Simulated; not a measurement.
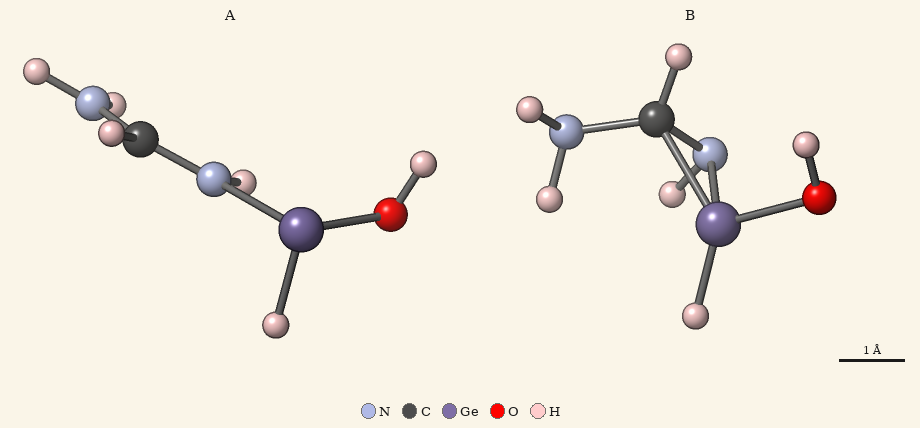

Two geometries of CH$_{6}$GeN$_{2}$O, drawn at one scale. One is the start of a relaxation, the other its converged end. The picture is a ball-and-stick view, seen at a tilt.

Method: RKS PBE-D4/def2-SVP. Set-up: no spin polarisation; force threshold 0.02 eV/Å; at most 50 steps.

Which of the two is the end point?

Structure A is the relaxed one. The run was meant to prepare an end point of a later path (hydrogen shift) calculation, from a guessed geometry; whether the relaxed structure still is that end point isn't judged here. The energy falls by 211.5 kJ/mol in 31 geometry steps. The largest force component goes from 3.8 to 0.016 eV/Å. The forces were under the threshold at step 28 (counted from 0), but the run went on from there. The largest move after the best rigid fit is that of an H atom, 2.24 Å. By element the largest moves are H 2.24 Å, N 1.33 Å, Ge 1.23 Å, O 1.17 Å, C 0.95 Å. Among the contacts that change: Ge–N 2.889 → 4.448 Å, C–Ge 1.974 → 3.162 Å, Ge–N 1.927 → 2.148 Å, Ge–H 1.499 → 1.620 Å. Bonds break, among them: C–Ge (1.97 → 3.16 Å). Among the angles between lasting bonds that change: C–N–Ge 71.0° → 132.0°, O–Ge–H 121.5° → 93.5°, N–Ge–H 108.4° → 86.5°.

Run time: the PBE-D4/def2-SVP relaxation behind this (11 atoms in its input) took 71 s of wall time on 2 threads of AMD EPYC 7R43 (Zen 3), with a peak memory of 0.17 GiB. Command: `dft run input.yaml --threads 2 --pin off --max-ram 3072MiB --backend cpu --events-out ev --progress --plain --runs-dir out`. The host was shared, and the program was a development build.
